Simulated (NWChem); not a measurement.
**CH3Cl (chloromethane): r2SCAN/6-31G(d) (spherical functions)**

What is the electronic atomisation energy of CH3Cl (chloromethane) at r2SCAN/6-31G* (spherical functions)? 

Program for the calculation: NWChem 7.3.0.

## (1) Starting point

CH3Cl has 5 atoms, charge 0, and is taken as a singlet. SMILES: `CCl`. The coordinates come from a PBE0-D4/def2-TZVP relaxation.

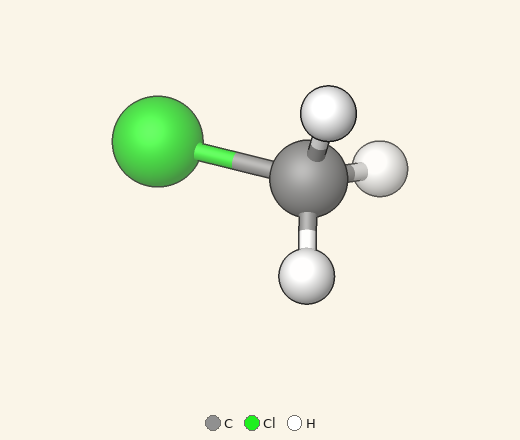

The structure, seen from a chosen angle (carbon grey, chlorine green, hydrogen white).

## (2) A single-point energy at r2SCAN/6-31G(d) (spherical functions) (run 1)

Contents of ch3cl.nw:

```
START ch3cl
memory 2200 mb
GEOMETRY noautosym nocenter noautoz
 C       -0.120900       0.010000       0.051300
 Cl       1.469400      -0.290800      -0.672500
 H       -0.284800      -0.715400       0.844700
 H       -0.880000      -0.097100      -0.720100
 H       -0.133800       1.019700       0.455100
END
BASIS spherical bse
 * library 6-31G*
END
DFT
 xc r2scan
 grid fine
 convergence energy 1e-08
 maxiter 100
 mulliken
 noprint "final vectors analysis"
END
TASK dft energy
```

On the command line:

```bash
$ nwchem ch3cl.nw > ch3cl.out
```

Output (excerpt; [...] marks lines left out):

```text
[...]
          Wavefunction type:  closed shell.
          No. of atoms     :     5
          No. of electrons :    26
[...]
          Charge           :     0
          Spin multiplicity:     1
[...]
          AO basis - number of functions:    38
[...]
              XC Information
              --------------
                      r^2SCAN Method XC Functional
               r^2SCAN metaGGA Exchange Functional  1.000
                     r^2SCAN Correlation Potential  1.000
[...]
 d= 0,ls=0.0,diis     1   -500.0018803416 -5.52D+02  1.94D-02  2.09D-01     0.5
[...]
 d= 0,ls=0.0,diis     8   -500.0269073462 -8.45D-10  1.42D-07  3.89D-11     2.7
         Total DFT energy =     -500.026907346185
      One electron energy =     -790.725460631094
           Coulomb energy =      273.899532440747
    Exchange-Corr. energy =      -34.739270042569
 Nuclear repulsion energy =       51.538290886730
[...]
      Total Density - Mulliken Population Analysis
     ---------------------------------------------
    Atom       Charge   Shell Charges
 -----------   ------   -------------------------------------------------------
    1 C    6     6.61   2.00  0.68  2.06  0.74  1.10  0.04
    2 Cl  17    17.07   2.00  2.00  5.97  1.39  3.60  0.56  1.53  0.03
    3 H    1     0.77   0.52  0.25
    4 H    1     0.77   0.52  0.25
    5 H    1     0.77   0.52  0.25
[...]
```

It took 3.3 s on 1 thread of Intel Xeon 6975P-C (Granite Rapids), shared host; peak memory 0.11 GiB.

## (3) The C atom at the same level (run 2)

Contents of c.xyz:

```xyz
1
C r2SCAN
C      0.000000     0.000000     0.000000
```

Contents of c.nw:

```
start c
title "C r2SCAN"
memory stack 880 mb heap 220 mb global 1100 mb

geometry units angstrom noautosym nocenter noautoz
 load format xyz c.xyz
end

basis "ao basis" spherical bse
 C library 6-31G*
end

dft
 xc r2scan
 mult 3
 grid fine
 convergence energy 1e-08
 maxiter 100
 mulliken
 print low
end

task dft energy
```

On the command line:

```bash
$ nwchem c.nw > c.out
```

Output (excerpt; [...] marks lines left out):

```text
[...]
 d= 0,ls=0.0,diis     1    -37.7908627978 -3.78D+01  2.59D-02  5.30D-02     0.1
[...]
 d= 0,ls=0.0,diis     6    -37.8191909077 -4.38D-09  1.33D-06  7.57D-12     0.2
[...]
         Total DFT energy =      -37.819190907660
      One electron energy =      -50.489819910690
           Coulomb energy =       17.893075070630
    Exchange-Corr. energy =       -5.222446067600
 Nuclear repulsion energy =        0.000000000000
[...]
      Total Density - Mulliken Population Analysis
     ---------------------------------------------
    Atom       Charge   Shell Charges
 -----------   ------   -------------------------------------------------------
    1 C    6     6.00   2.00  0.85  1.22  1.15  0.78  0.00
     --------------------------------------------
      Spin Density - Mulliken Population Analysis
     --------------------------------------------
    Atom       Charge   Shell Charges
 -----------   ------   -------------------------------------------------------
    1 C    6     2.00  -0.00  0.06  1.22 -0.06  0.78 -0.00
[...]
      <S2> =      2.0035 (Exact =     2.0000)
[...]
```

Run time: 0.72 s. Hardware: 1 thread of Intel Xeon 6975P-C (Granite Rapids), shared host; peak memory 0.1 GiB.

Run 3 isn't shown in full; the table further down has it.

## (4) The H atom, same level (run 4)

Contents of mymol.xyz:

```xyz
1
H energy
H      0.000000     0.000000     0.000000
```

Contents of mymol.nw:

```
start mymol
title "H energy"
memory stack 880 mb heap 220 mb global 1100 mb
geometry noautosym nocenter noautoz
   load mymol.xyz
end
basis spherical bse
   * library 6-31G*
end
dft
   xc r2scan
   mult 2
   grid fine
   convergence energy 1e-08
   iterations 100
   mulliken
   print low
end
task dft energy
```

Run the same way, it converges to -0.49823 Eh (log not shown).

## (5) Overview of the runs

```
run                                  level  partner  energy (Eh)  wall time
  1    r2SCAN/6-31G* (spherical functions)     base  -500.026907      3.3 s
  2  U-r2SCAN/6-31G* (spherical functions)    atoms   -37.819191     0.72 s
  3  U-r2SCAN/6-31G* (spherical functions)    atoms  -460.084642      1.1 s
  4  U-r2SCAN/6-31G* (spherical functions)    atoms    -0.498227     0.64 s
```

## (6) Summary of results

At r2SCAN/6-31G* (spherical functions):

| quantity | value |
| --- | --- |
| H atom: total energy | -0.49823 Eh |
| H atom: ⟨S²⟩ | 0.750 |
| electronic atomisation energy | 17.099 eV |

What this shows: Taking the molecule apart into free atoms costs 17.10 eV (1650 kJ/mol), before zero-point energy and without spin-orbit coupling. All runs together took 5.8 s, the longest 3.3 s.
